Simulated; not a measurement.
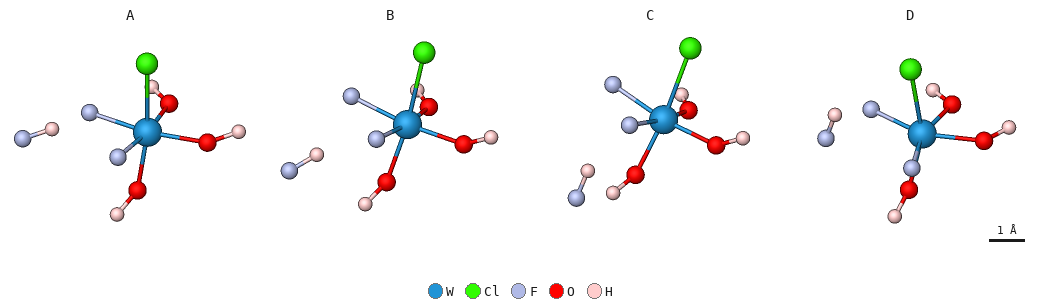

4 geometries from one relaxation of WH$_{4}$O$_{3}$ClF$_{3}$, in shuffled order. Style: ball-and-stick. Shown at a tilt.

The run was meant to prepare an end point of a later path (reaction) calculation, from a guessed geometry; whether the relaxed structure still is that end point isn't judged here.

The calculation used RHF/def2-SVP. (no spin polarisation; force threshold 0.03 eV/Å; at most 50 steps)

Put them in the order of the run, from the start to the converged end.

Answer. D, A, B, C. They are steps 0, 13, 23, 36, at +15.0 kcal/mol, +8.17 kcal/mol, +4.18 kcal/mol relative to the last. An F atom moves most after the best rigid fit: 1.75 Å. By element the largest moves are F 1.75 Å, H 1.65 Å, Cl 1.49 Å, O 0.62 Å, W 0.46 Å. Near-neighbour distances that change, for instance: F–W 3.059 → 3.757 Å, O–W 1.893 → 1.825 Å, F–W 1.875 → 1.913 Å, O–W 1.839 → 1.825 Å. Bond angles that change, for instance: F–W–F 118.4° → 84.8°, W–O–H 117.7° → 139.5°, W–O–H 124.9° → 142.7°. The energy falls by 15.0 kcal/mol in 31 accepted moves (36 points after the start). Largest force component: 0.3 eV/Å at the start, 0.019 eV/Å at the end. The line search rejected the trial steps at points 3, 7, 10, 19, 28 of the run, counted from 0.

Limits of the set-up: the start holds two separate molecules, 2.6 Å apart at their closest, whose relative position is a soft coordinate and is computed without a dispersion correction; Hartree-Fock leaves out electron correlation.

Run time: a run of the calculation behind this (12 atoms in its input) took 1.7 min (wall time) on 4 threads of Arm Neoverse V1, with a peak memory of 0.48 GiB. The command was `dft run input.yaml --threads 4 --pin off --max-ram 5120MiB --backend cpu --events-out ev --progress --plain --runs-dir out`. The host was shared, so the time is rough. The program was a development build.
